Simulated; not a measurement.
Input file:

```
crystal:
  lattice:
    - [3.2525142761, 0.0, 0.0]
    - [-1.626257138, 2.8167599893, 0.0]
    - [0.0, 0.0, 24.0243772544]
  atoms:
    - { symbol: C, position: [0.3333333333, 0.6666666667, 0.2772449293] }
    - { symbol: Ge, position: [0.6666666667, 0.3333333333, 0.2516889416] }
    - { symbol: H, position: [0.3333333333, 0.6666666667, 0.3230963511] }
    - { symbol: H, position: [0.6666666667, 0.3333333333, 0.1873097459] }
    - { symbol: C, position: [1.3333333333, 0.6666666667, 0.5274986014] }
    - { symbol: Ge, position: [1.0, 1.0, 0.5019426137] }
    - { symbol: H, position: [1.3333333333, 0.6666666667, 0.5733500231] }
    - { symbol: H, position: [1.0, 1.0, 0.437563418] }
basis:
  ecutwfc: 420
kpoints:
  mp_grid: { grid: [9, 9, 1] }
hamiltonian:
  xc: pbe
  dispersion: d3bj
scf:
  occupations: { method: gaussian, width: 0.05 }
output:
  forces: true
  eigenvalues: true
  write_density: true
  write_potential: true
  elf: true
  volumetric_format: npy
efield:
  axis: 3
  dipole_correction: true
  ramp_width: 0.04
```

Command:

```sh
dft run input.yaml --threads 1 --pin off --max-ram 3072MiB --backend cpu --events-out ev --progress --plain --runs-dir out
```

These are results of DFT PBE+D3(BJ), scalar-relativistic, plane waves, PAW, not measurements.

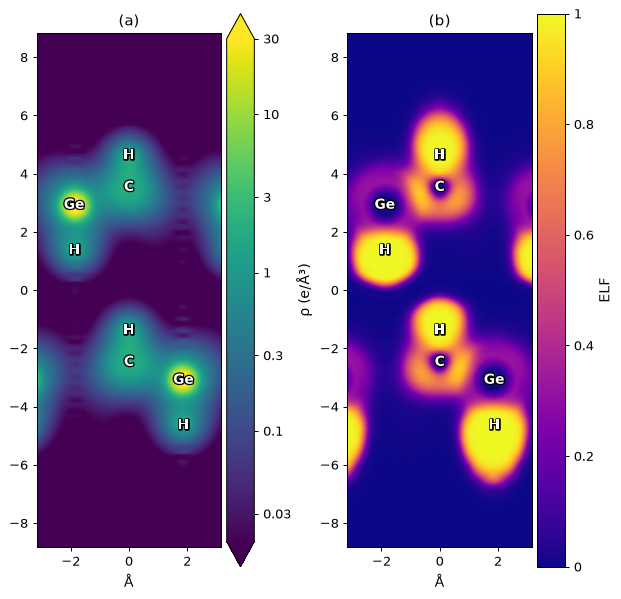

GeH$_{2}$C (slab). (a) valence pseudo-density; (b) ELF on the (110) plane of the calculation cell, a cut from vacuum to vacuum.

Core electrons are frozen (PAW), and the valence fields are smoothed inside the atomic spheres.

**Describe what can be read from this map.**

Atoms in the plane: C, Ge and H. C–H (1.10 Å): the density is about 1.9 e/Å³ at the midpoint; the ELF climbs to about 1 towards the hydrogen, as it does in any bond to H: an ordinary covalent bond to hydrogen. Ge–H (1.55 Å): the density is about 0.98 e/Å³ at the midpoint; the ELF climbs to about 1 towards the hydrogen. Ge–C (1.98 Å): the density is about 0.83 e/Å³ at the midpoint; the ELF peaks at about 0.90 in the valence shell of C, 0.7 Å from its nucleus, and is about 0.70 at the midpoint. The density dies away to nearly zero in the vacuum.

**Metal or insulator at this level of theory?**

It is gapped, with a Kohn–Sham gap of 2.0 eV on the k-point mesh (the band edges may lie off the mesh, which would make the gap smaller).

Run time: the PBE+D3(BJ) single point behind this (8 atoms in its input) took 23 s on one thread of AMD EPYC 7571, with a peak memory of 0.45 GiB. The host was shared with other jobs. The program was a development build.
